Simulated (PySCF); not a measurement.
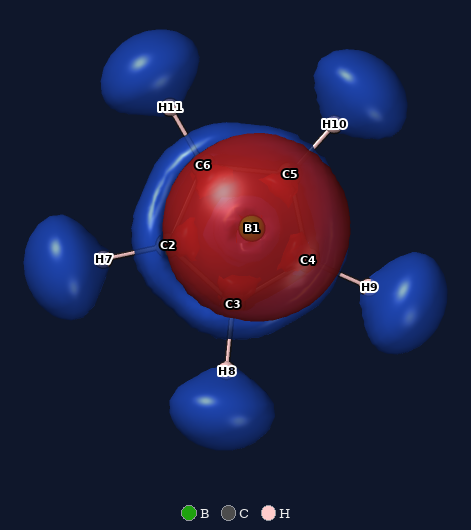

*BCp (C$_{5}$H$_{5}$B). Unrelaxed difference density of S₃ less the ground state (TDA singlet states), ±0.015 e/Å³; blue: gain, red: loss.*

Level of theory: CAM-B3LYP/def2-SVP (PySCF), at a geometry from GFN2-xTB. No frequency check shows the geometry to be a minimum. Without diffuse functions Rydberg states are missing, so the states' numbers hold for this basis only.

Coordinates in Å:

```
B1      -0.0001   -0.0002    1.1988
C2      -1.1864   -0.1515   -0.1738
C3      -0.2224   -1.1751   -0.1747
C4       1.0491   -0.5746   -0.1746
C5       0.8708    0.8202   -0.1737
C6      -0.5109    1.0813   -0.1751
H7      -2.2525   -0.2878   -0.1512
H8      -0.4223   -2.2311   -0.1529
H9       1.9916   -1.0910   -0.1528
H10      1.6532    1.5570   -0.1511
H11     -0.9702    2.0529   -0.1537
```

Q: How does the charge move on excitation?

A: 0.90 e is displaced in all, of which about 0.7 e passes between atoms: B1 (0.73 e) loses electrons and H7, H8, H9, H10 and H11 (0.12 e each) gain them. The state: 5.28 eV (235 nm), f = 0.001 (very weak), partly diffuse acceptor orbital, which a basis without diffuse functions describes poorly; the leading pair carries 100 %; hole on B1 (77 %), electron on H7, H8, H9, H10 and H11 (12 % each) and C2, C3, C4, C5 and C6 (7 % each) (atom shares of so diffuse an orbital are rough); their centroids lie 1.6 Å apart.

Cost: the PySCF run behind this (11 atoms in its input) took 3.7 min of wall time on one thread of Arm Neoverse V1. The host was shared, so the time is rough.
